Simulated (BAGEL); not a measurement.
# SiH2F− (SMILES F[SiH2-]): HF/6-31G(d) (density fitting with qzvpp-jkfit, spherical functions)

What is the energy change on altering one bond length of SiH2F− at HF/6-31G* (density fitting with qzvpp-jkfit, spherical functions)? 

Program for the calculation: BAGEL 1.2.2.

6 further runs of the same task are left out: 6 set aside as unsound or not needed.

**1. Starting point**

The species is SiH2F− (4 atoms), meant as a singlet with charge -1. As SMILES, `F[SiH2-]`. The shape is that of a GFN2-xTB optimisation.

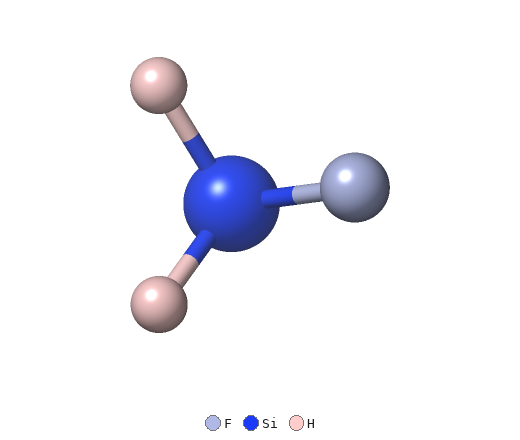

Viewed from a chosen angle; fluorine light blue, silicon blue, hydrogen pink.

**2. A single-point energy at HF/6-31G(d) (density fitting with qzvpp-jkfit, spherical functions)**

Contents of input.json:

```json
{ "bagel" : [

{
  "title" : "molecule",
  "basis" : "6-31gs.json",
  "df_basis" : "qzvpp-jkfit",
  "angstrom" : "true",
  "geometry" : [
    { "atom" : "F", "xyz" : [       1.224230,       0.690850,      -0.383870 ] },
    { "atom" : "Si", "xyz" : [      -0.114010,      -0.391590,      -0.440070 ] },
    { "atom" : "H", "xyz" : [      -1.185360,       0.658330,      -0.143280 ] },
    { "atom" : "H", "xyz" : [       0.075140,      -0.957590,       0.967210 ] }
  ]
},

{
  "title" : "hf",
  "charge" : -1
},

{
  "title" : "print",
  "file" : "orbitals.molden",
  "orbitals" : "true"
}

]}
```

The basis set 6-31G* is read from a file made from the Basis Set Exchange's data (not shown).

Launch:

```
$ BAGEL_NUM_THREADS=1 BAGEL input.json > input.out
```

Output:

```text
* using 1 threads per process

  ===============================================================
  ===============================================================

  *** Geometry ***

  { "atom" : "F", "xyz" : [      2.313459,      1.305517,     -0.725409 ] },
  { "atom" : "Si", "xyz" : [     -0.215448,     -0.739998,     -0.831612 ] },
  { "atom" : "H", "xyz" : [     -2.240006,      1.244063,     -0.270760 ] },
  { "atom" : "H", "xyz" : [      0.141994,     -1.809583,      1.827762 ] },

  Number of auxiliary basis functions:      241

  Since a DF basis is specified, we compute 2- and 3-index integrals:
    o Being stored without compression. Storage requirement is 0.002 GB

  Number of basis functions:       36
  Number of electrons      :       25

    * METHOD: MOLECULE                             0.04

  *** RHF ***

  === Nuclear Repulsion ===
    52.5694506302

      * DIIS with orbital gradients will be used.

  === RHF iteration (6-31gs.json) ===
      0       -389.39115573          0.03185793           0.00
      1       -389.47472086          0.02061931           0.00
      2       -389.51929130          0.00167238           0.00
      3       -389.52025533          0.00035502           0.00
      4       -389.52032354          0.00014042           0.00
      5       -389.52033489          0.00003753           0.00
      6       -389.52033560          0.00001002           0.00
      7       -389.52033565          0.00000247           0.00
      8       -389.52033566          0.00000081           0.00
      9       -389.52033566          0.00000018           0.00
     10       -389.52033566          0.00000003           0.00
     11       -389.52033566          0.00000001           0.00
    * SCF iteration converged.

    * Permanent dipole moment:
           (   -0.244759,    -0.333169,    -0.208278) a.u.

    * METHOD: HF                                   0.08

    * METHOD: PRINT                                0.00

  ===============================================================
```

It took 0.24 s on 1 thread of Arm Neoverse V2, shared host.

**3. The distorted shape, same level**

Contents of calc.json:

```json
{ "bagel" : [

{
  "title" : "molecule",
  "basis" : "6-31gs.json",
  "df_basis" : "qzvpp-jkfit",
  "angstrom" : "true",
  "geometry" : [
    { "atom" : "F", "xyz" : [       1.893357,       1.232076,      -0.355770 ] },
    { "atom" : "Si", "xyz" : [      -0.114010,      -0.391590,      -0.440070 ] },
    { "atom" : "H", "xyz" : [      -1.185360,       0.658330,      -0.143280 ] },
    { "atom" : "H", "xyz" : [       0.075140,      -0.957590,       0.967210 ] }
  ]
},

{
  "title" : "hf",
  "charge" : -1
},

{
  "title" : "print",
  "file" : "orbitals.molden",
  "orbitals" : "true"
}

]}
```

The basis set 6-31G* is read from a file made from the Basis Set Exchange's data (not shown).

Launch:

```
$ BAGEL_NUM_THREADS=1 BAGEL calc.json > calc.out
```

Output:

```text
* using 1 threads per process

  ===============================================================
  ===============================================================

  *** Geometry ***

  { "atom" : "F", "xyz" : [      3.577926,      2.328286,     -0.672308 ] },
  { "atom" : "Si", "xyz" : [     -0.215448,     -0.739998,     -0.831612 ] },
  { "atom" : "H", "xyz" : [     -2.240006,      1.244063,     -0.270760 ] },
  { "atom" : "H", "xyz" : [      0.141994,     -1.809583,      1.827762 ] },

  Number of auxiliary basis functions:      241

  Since a DF basis is specified, we compute 2- and 3-index integrals:
    o Being stored without compression. Storage requirement is 0.002 GB

  Number of basis functions:       36
  Number of electrons      :       25

    * METHOD: MOLECULE                             0.04

  *** RHF ***

  === Nuclear Repulsion ===
    38.7648079405

      * DIIS with orbital gradients will be used.

  === RHF iteration (6-31gs.json) ===
      0       -389.23806580          0.03532381           0.00
      1       -389.32173153          0.02936232           0.00
      2       -389.42937796          0.00223884           0.00
      3       -389.43141302          0.00084573           0.00
      4       -389.43187332          0.00035561           0.00
      5       -389.43195746          0.00008771           0.00
      6       -389.43196193          0.00002130           0.00
      7       -389.43196220          0.00000647           0.00
      8       -389.43196222          0.00000192           0.00
      9       -389.43196222          0.00000053           0.00
     10       -389.43196222          0.00000023           0.00
     11       -389.43196222          0.00000006           0.00
     12       -389.43196222          0.00000001           0.00
     13       -389.43196222          0.00000000           0.00
    * SCF iteration converged.

    * Permanent dipole moment:
           (    1.198354,     0.787631,    -0.215113) a.u.

    * METHOD: HF                                   0.09

    * METHOD: PRINT                                0.00

  ===============================================================
```

Wall time 0.26 s (1 thread of Arm Neoverse V2, shared host).

**4. What came out**

Level: HF/6-31G* (density fitting with qzvpp-jkfit, spherical functions).

| quantity | value |
| --- | --- |
| first shape: total energy | -389.52034 Eh |
| first shape: HOMO energy | -1.48 eV |
| first shape: LUMO energy | 9.24 eV |
| first shape: HOMO–LUMO gap (to an unbound level, set by the basis) | 10.72 eV |
| distorted shape: total energy | -389.43196 Eh |
| distorted shape: HOMO energy | -3.23 eV |
| distorted shape: LUMO energy | 6.88 eV |
| distorted shape: HOMO–LUMO gap (to an unbound level, set by the basis) | 10.11 eV |
| energy change with the F1–Si2 bond stretched from 1.722 to 2.583 Å | 2.405 eV |

What this shows: With the F1–Si2 bond stretched from 1.722 to 2.583 Å the energy rises by 2.40 eV (55 kcal/mol). The first shape isn't relaxed at this level, so the change isn't measured from a minimum.
